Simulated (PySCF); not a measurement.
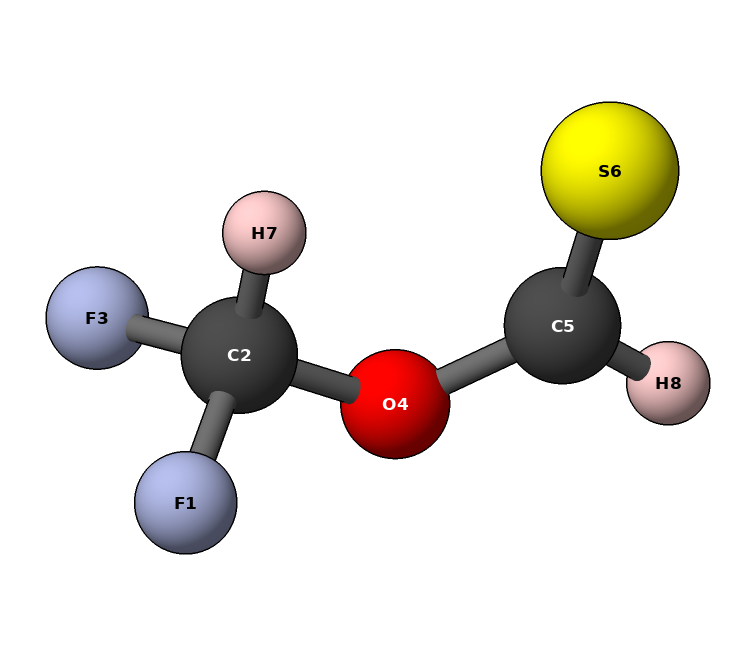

Geometry: an image of a reaction path computed with GFN2-xTB, not a minimum. Level of theory: GIAO PBE0/pcSseg-1 NMR shielding, non-relativistic, gas phase (PySCF 2.14.0). Principal shieldings σ11 ≤ σ22 ≤ σ33, span Ω = σ33 − σ11, skew κ = 3(σiso − σ22)/Ω.

Give the shielding tensors of the O atoms.

```json
{"atom": "O4", "σ11": "−170.6", "σ22": "−4.7", "σ33": "244.1", "σiso": "22.9", "Ω": "414.7", "κ": "0.20"}
```

Shieldings and span in ppm.

Timing: the PBE0/pcSseg-1 NMR shielding run behind this (8 atoms in its input) took 5.3 s on one thread of Intel Xeon 6975P-C, with a peak memory of 0.57 GiB. The host was shared with other jobs, which can slow a run.
